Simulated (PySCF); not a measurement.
# C$_{4}$H$_{8}$O$_{2}$SSi: what the fields show

```xyz
16

C     2.7324    1.4165   -0.1803
C     1.7786    0.7346    0.4235
C     1.1567   -0.5053   -0.1334
O    -0.2594   -0.3892   -0.0073
C    -1.0168   -1.4257   -0.3592
S    -0.4470   -2.8416   -0.9166
O    -2.2911   -1.1919   -0.2067
Si   -2.9334    0.2210    0.3938
H     3.1251    1.1168   -1.1377
H     3.1677    2.2942    0.2643
H     1.3853    1.0429    1.3817
H     1.4176   -0.6543   -1.1870
H     1.4866   -1.3930    0.4251
H    -2.4547    0.3982    1.7610
H    -4.3347   -0.1451    0.2843
H    -2.5205    1.3310   -0.4578
```

Geometry: GFN2-xTB.

The calculation used B3LYP/def2-SVPD, SCF density, gas phase (PySCF 2.14.0).

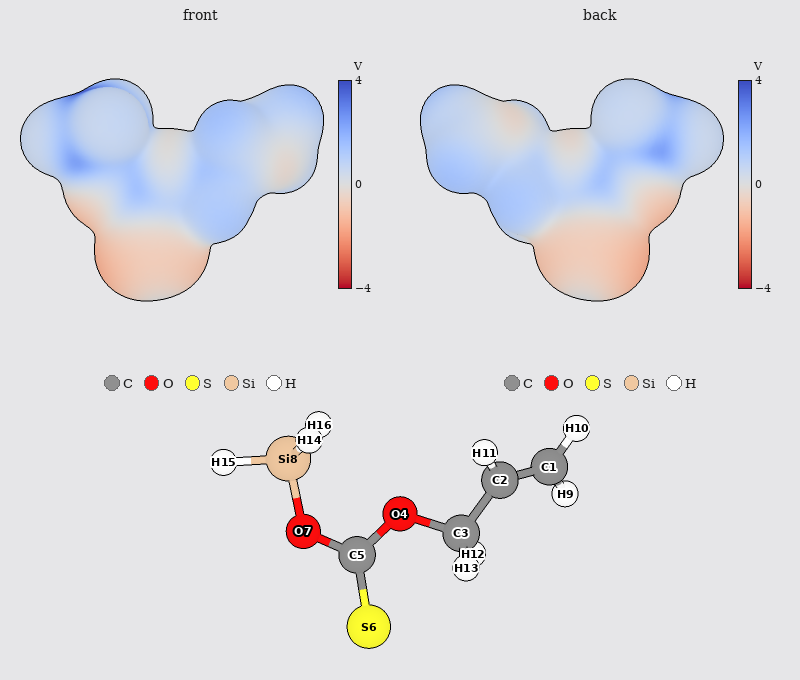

Figure 1. The molecular electrostatic potential painted on the density surface at 0.004 e/bohr³, seen from the front and from behind; red is negative and blue positive. The bare structure is drawn below in the same view.

**Which sites attract a positive test charge, and which a negative one?**

A positive charge is drawn to the negative regions and a negative charge to the positive ones. The most negative region (about −1.5 V) lies over S6, the most positive (about +3.0 V) over Si8.

**How polar is the molecule by this calculation?**

Its dipole moment is 3.83 D.

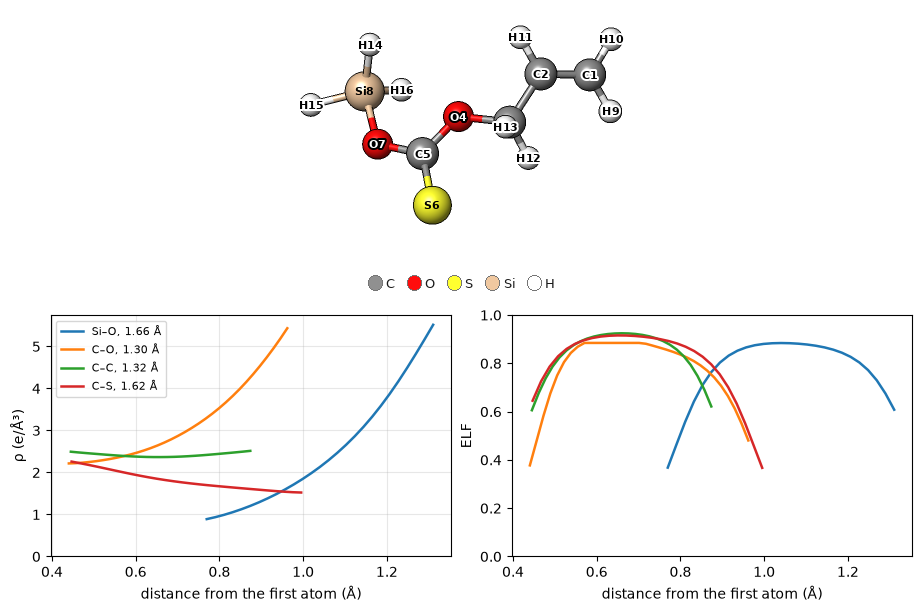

Figure 2. Electron density and electron localisation function along straight lines between neighbouring atoms. The curves leave out the atomic cores. The structure is drawn too.

**What can be read from the curves?**

Si–O (1.66 Å): ρ is about 1.1 e/Å³ halfway; the ELF peaks at about 0.90 between the atoms, as expected for a shared but strongly polarised pair.
C–O (1.30 Å): the density is about 2.6 e/Å³ at the midpoint; the ELF peaks at about 0.90 between the atoms; a short, strongly polar bond.
C–C (1.32 Å): ρ is about 2.4 e/Å³ halfway; the ELF peaks at about 0.90 between the atoms; a multiple bond.
C–S (1.62 Å): ρ at the midpoint is about 1.7 e/Å³; the ELF peaks at about 0.90 between the atoms; a covalent bond.

Cost: the TDDFT B3LYP/def2-SVPD run behind this (16 atoms in its input) took 51 s on one thread of Arm Neoverse V2, with a peak memory of 0.96 GiB. The host was shared, so the time is rough.
